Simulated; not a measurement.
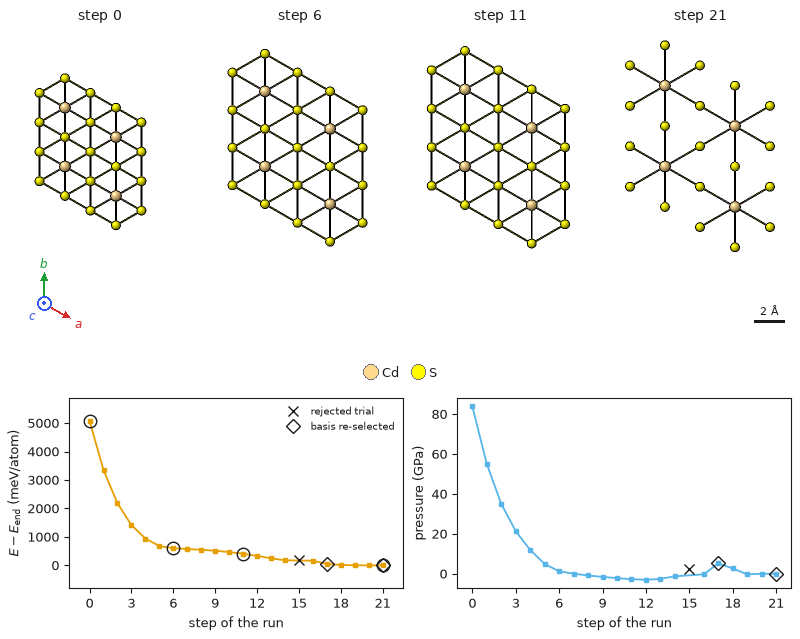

Frames of a relaxation of a crystal of CdS4 (a generated structure, set up in P6/mmm) (coarse preliminary run), marked on the history of the run. The picture is a ball-and-stick view of the cell of the calculation, seen along the c axis.

These are results of DFT PBE, scalar-relativistic, plane waves, PAW, not measurements. Set-up: plane-wave cutoff 420 eV; k-point mesh 6 × 6 × 2; occupations gaussian; smearing width 0.1 eV; no spin polarisation; cell and atoms relaxed; force threshold 0.04 eV/Å; at most 70 steps.

Describe the path.

After 18 accepted moves (21 points after the start) the energy has fallen by 5078 meV per atom. All forces vanish by symmetry, so only the cell relaxes. The pressure goes from 83.86 to 0.00 GPa. The line search rejected the trial step at point 15 of the run, counted from 0. At 2 points the geometry stayed and the basis and grid were re-selected for the new cell (energy shift of 114 meV per atom at most each time). The atoms keep their places relative to the cell (all moves are under 0.005 Å). The volume changes by −5.2 %, with a = b 3.948 → 5.422 Å (+37.3 %), c 9.911 → 4.979 Å (−49.8 %). Among the contacts that change: Cd–S 4.955 → 2.490 Å, Cd–S 1.974 → 2.711 Å, S–S 1.974 → 2.711 Å. New near contacts form, among them: Cd–S (4.96 → 2.49 Å). Near contacts open, among them: S–S (1.97 → 2.71 Å). The space group stays P6/mmm (No. 191). Energy changes below include the shifts from bases selected anew. From step 0 to 6: volume +50.6 %, energy −4477 meV per atom. From step 6 to 11: volume −22.8 %, energy −193 meV per atom. From step 11 to 21: volume −18.5 %, energy −408 meV per atom.

```tsv
step	E − E(0), meV/atom	pressure, GPa	volume, Å³/atom	note
0	0.00	83.86	26.762	
1	-1728.08	55.02	29.405	
2	-2895.76	35.00	32.169	
3	-3661.48	21.40	35.031	
4	-4134.88	11.92	37.966	
5	-4396.00	4.91	40.400	
6	-4476.58	1.25	40.306	
7	-4503.82	0.04	38.801	
8	-4530.68	-0.85	37.077	
9	-4564.78	-1.56	35.180	
10	-4610.26	-2.17	33.188	
11	-4670.00	-2.71	31.125	
12	-4744.60	-3.02	29.003	
13	-4829.09	-2.53	26.758	
14	-4899.40	-1.27	24.567	
15	-4898.61	2.23	22.394	rejected
16	-4914.58	-0.28	23.532	
17	-5028.20	5.21	23.532	same geometry, new basis
18	-5062.14	2.68	24.311	
19	-5077.14	-0.26	25.479	
20	-5077.34	0.00	25.358	
21	-5077.52	0.00	25.358	same geometry, new basis
```

The PBE cell relaxation behind this (5 atoms in its input) took 76 s (wall time) on one thread of Intel Xeon Platinum 8259CL (Skylake/Cascade Lake), with a peak memory of 0.45 GiB. Command: `dft run input.yaml --threads 1 --pin off --max-ram 2560MiB --backend cpu --events-out ev --progress --plain --runs-dir out`. The host was shared, so the time is rough. The program was a development build.
